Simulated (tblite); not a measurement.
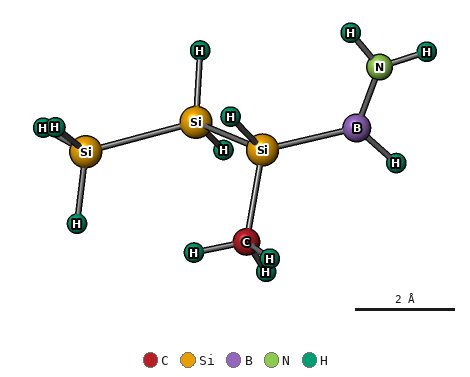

Fig. 1: The structure (ball-and-stick view, seen at a tilt).

# Run report: CH₁₂BNSi₃, frequency calculation

CH₁₂BNSi₃, computed with GFN2-xTB harmonic vibrations, gas phase (tblite 0.8.0).

It belongs to a series of runs on one base structure; here: C replaced by Si.

**The program's output**
```
mode    cm-1     km/mol
  1      -1.2      0.26
  2      25.8      3.56
  3      34.2      0.09
  4      69.9      1.45
  5     107.7      1.32
  6     124.1      0.15
  7     134.8      2.80
  8     158.2      2.32
  9     280.6      9.86
 10     328.7     27.11
 11     375.4      3.48
 12     426.5     20.53
 13     435.0     15.23
 14     483.4      6.79
 15     490.3      2.73
 16     558.9     24.83
 17     588.4    606.59
 18     615.4     16.96
 19     645.8    215.77
 20     658.5     22.84
 21     665.6    129.45
 22     729.7     52.07
 23     788.9    580.71
 24     807.7    142.76
 25     819.5     63.81
 26     824.4      1.74
 27     829.0    147.44
 28     838.1    124.94
 29     852.4    186.99
 30     883.9      5.34
 31    1099.8     67.19
 32    1353.5    115.93
 33    1373.1      2.32
 34    1502.7      0.66
 35    1505.1      0.36
 36    1556.1     82.65
 37    1998.5    310.59
 38    2105.0    368.67
 39    2116.3    261.32
 40    2214.6    429.58
 41    2218.7    473.08
 42    2225.8    110.47
 43    2573.9    153.58
 44    3027.6     41.23
 45    3029.9     44.92
 46    3034.8      4.75
 47    3460.6      0.69
 48    3491.7      5.10
```

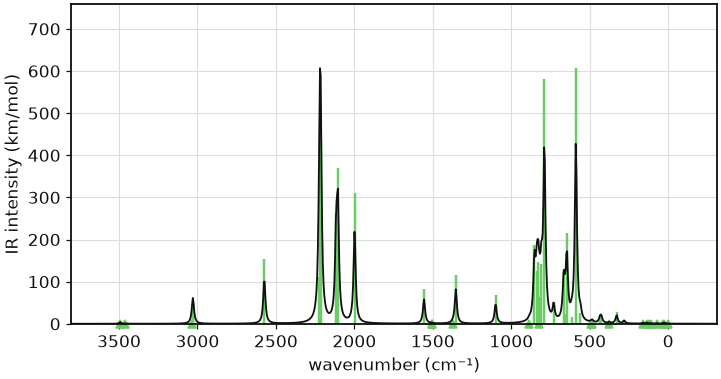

Fig. 2: Harmonic infrared spectrum, unscaled: sticks (degenerate modes added up, dark ones marked on the axis) with a Lorentzian envelope of 16 cm⁻¹ full width, scaled to the tallest stick. 48 modes from 1i to 3492 cm⁻¹, none imaginary beyond the noise of the force constants (under 8i cm⁻¹). The strongest line is at 588 cm⁻¹ (607 km/mol).

This output came from the following input.

**Input file**
```
{"job": {"kind": "ir", "xc": "GFN2-xTB", "basis": "xTB"}, "charge": 0, "multiplicity": 1}
C     -0.135186     2.050851     0.396685
Si    -0.692358     0.221269     0.318258
B     -2.447247    -0.027243    -0.527905
N     -3.272885    -1.054099    -0.114887
Si     1.091941    -0.926460    -0.671819
Si     3.184814    -0.579437     0.247109
H     -0.832723     2.659293     0.965088
H      0.842074     2.155299     0.859395
H     -0.072453     2.477832    -0.600601
H     -0.675970    -0.213085     1.746514
H     -2.844278     0.626561    -1.423266
H     -3.049871    -1.681533     0.640965
H     -4.168410    -1.264024    -0.527078
H      0.815683    -2.377850    -0.677938
H      1.164456    -0.631678    -2.116880
H      4.265910    -1.414673    -0.286340
H      3.180662    -0.818851     1.693874
H      3.637083     0.804147     0.067169
```

The first line tells a small driver script what to run in tblite; the rest is the geometry in Å.

Run as:
```bash
OMP_NUM_THREADS=1 python <driver script> task.json out
```

**Results in brief**

- outcome: converged
- total energy: −478.3725 eV
- zero-point energy: 77.8670 kcal/mol
- hardware: 1 CPU thread, shared host
- wall time: 0.77 s
- peak memory: 0.18 GiB

Hardware used: one thread of Arm Neoverse V1. The machine was shared with other jobs.
